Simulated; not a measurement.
# C3H15Si3Yb (doublet): what the fields show

```yaml
atoms:
  - { symbol: Yb, position_ang: [0.0702, 0.4660, 0.2834] }
  - { symbol: C, position_ang: [2.3453, -0.2000, 0.5459] }
  - { symbol: Si, position_ang: [2.6437, 0.0904, -1.2446] }
  - { symbol: H, position_ang: [3.0299, 0.3320, 1.2261] }
  - { symbol: H, position_ang: [2.2812, -1.2672, 0.8249] }
  - { symbol: H, position_ang: [1.2258, 0.4087, -1.7971] }
  - { symbol: H, position_ang: [3.3993, 1.3468, -1.5325] }
  - { symbol: H, position_ang: [3.1064, -1.0137, -2.1351] }
  - { symbol: C, position_ang: [-1.6242, 2.1248, 0.0050] }
  - { symbol: Si, position_ang: [-1.6660, 2.4017, 1.8193] }
  - { symbol: H, position_ang: [-1.3921, 3.0199, -0.5957] }
  - { symbol: H, position_ang: [-2.5183, 1.6194, -0.3992] }
  - { symbol: H, position_ang: [-2.9008, 2.0570, 2.5846] }
  - { symbol: H, position_ang: [-0.6360, 1.3707, 2.3687] }
  - { symbol: H, position_ang: [-1.1023, 3.7030, 2.2876] }
  - { symbol: C, position_ang: [-1.0546, -1.5674, 0.3072] }
  - { symbol: Si, position_ang: [-0.6855, -2.6212, -1.1756] }
  - { symbol: H, position_ang: [-0.7537, -2.1195, 1.2220] }
  - { symbol: H, position_ang: [-2.1485, -1.3964, 0.3736] }
  - { symbol: H, position_ang: [-1.0939, -1.9159, -2.4405] }
  - { symbol: H, position_ang: [0.7972, -2.8560, -1.2937] }
  - { symbol: H, position_ang: [-1.3230, -3.9831, -1.2343] }
```

Geometry: r2SCAN-D4/def2-SVP.

The calculation used UKS PBE0-D4/def2-TZVP.

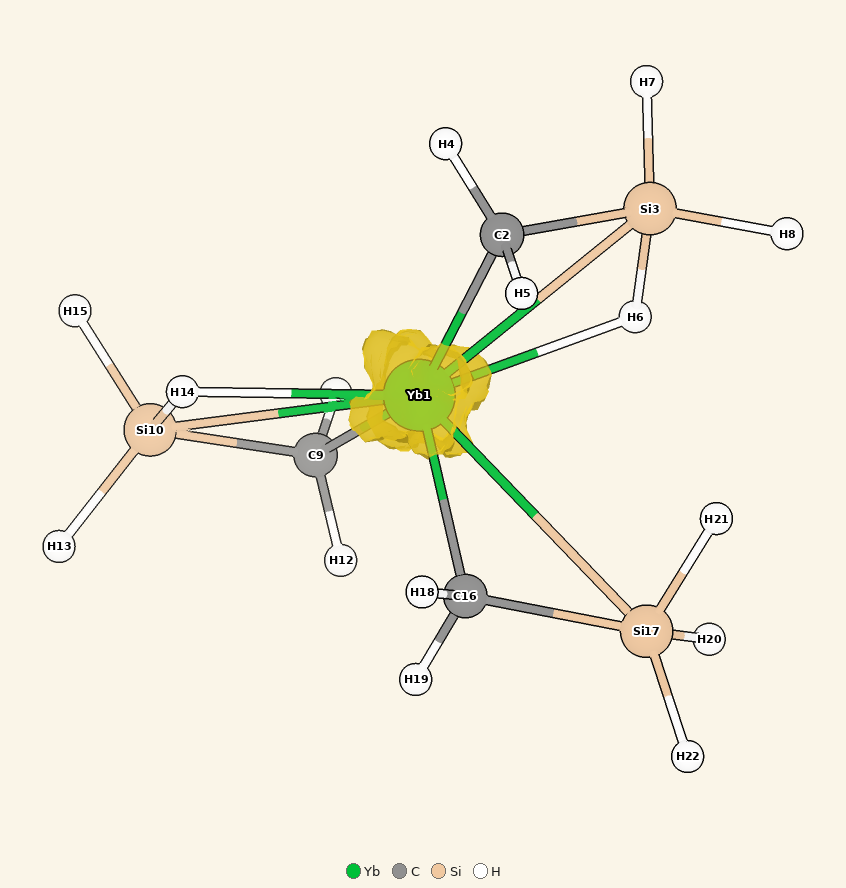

Figure 1. Isosurface of the spin density (α minus β) at +0.1 e/Å³ (yellow), seen at a tilt.

Q: Describe the spin distribution.

A: The unpaired spin (1 electron) lies mostly on Yb1 (about 0.9), in electrons by Hirshfeld's partition.

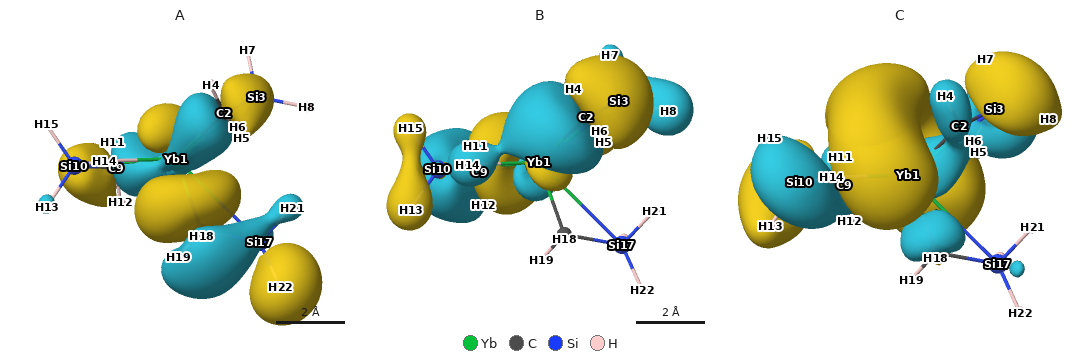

Figure 2. Three frontier orbitals at ±0.05 Å⁻³ᐟ² (yellow and cyan are the two phases), in no order.

Q: Which picture is the HOMO−1, the HOMO and the LUMO? All are α orbitals.

A: A is the HOMO−1 (α) (−6.79 eV). It lies mainly on C16 (about 45 %), Yb1 (about 20 %), Si17 (about 10 %) and H22 (about 5 %). B is the HOMO (α) (−6.37 eV). It lies mainly on C2 (about 30 %), C9 (about 25 %), Yb1 (about 15 %), Si3 (about 5 %) and Si10 (about 5 %). C is the LUMO (α) (−1.27 eV). It lies mainly on Yb1 (about 50 %), Si10 (about 10 %) and Si3 (about 10 %).

Q: What is the gap between the highest occupied and lowest empty α orbitals?

A: 5.10 eV between the orbital energies.

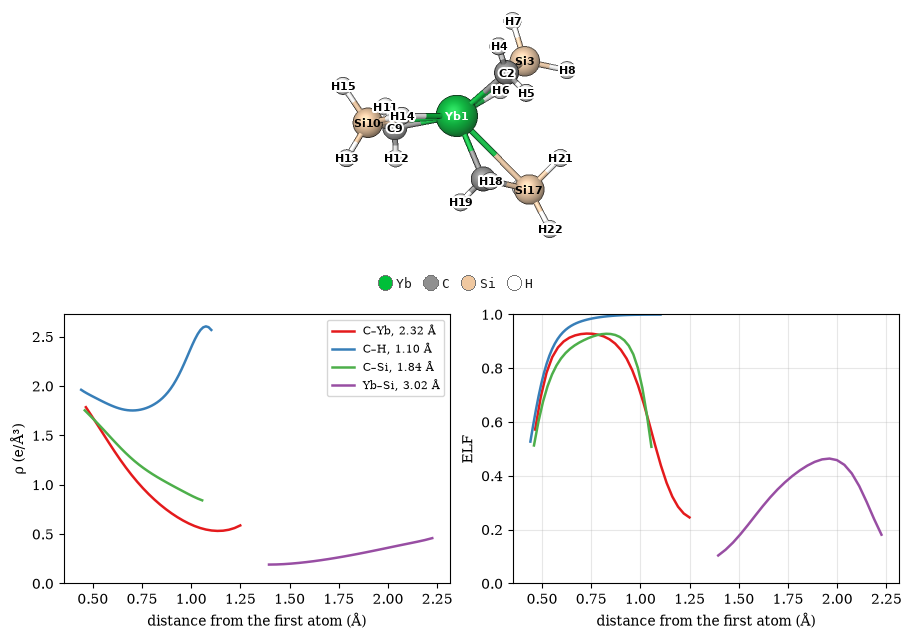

Figure 3. Total electron density and electron localisation function along straight lines between neighbouring atoms. The curves leave out the atomic cores. The structure is drawn too.

Q: Compare the contacts.

A: C–Yb (2.32 Å): the density is about 0.53 e/Å³ at the midpoint; the ELF peaks at about 0.95 in the valence shell of C, 0.7 Å from its nucleus, and is about 0.30 at the midpoint.
C–H (1.10 Å): ρ is about 1.8 e/Å³ halfway; the ELF climbs to about 1 towards the hydrogen, as it does in any bond to H; an ordinary covalent bond to hydrogen.
C–Si (1.84 Å): ρ is about 0.98 e/Å³ halfway; the ELF peaks at about 0.95 between the atoms: localised, covalent bonding.
Yb–Si (3.02 Å): ρ at the midpoint is about 0.2 e/Å³; the ELF is about 0.20 at the midpoint.

Run time: the PBE0-D4/def2-TZVP single point behind this (22 atoms in its input) took 2.5 min on 4 threads of Arm Neoverse V1. The command was `dft run in.yaml --threads 4 --pin off --events-out ev --progress --plain --max-ram 6963MiB`. The host was shared with other jobs. The program was a development build.
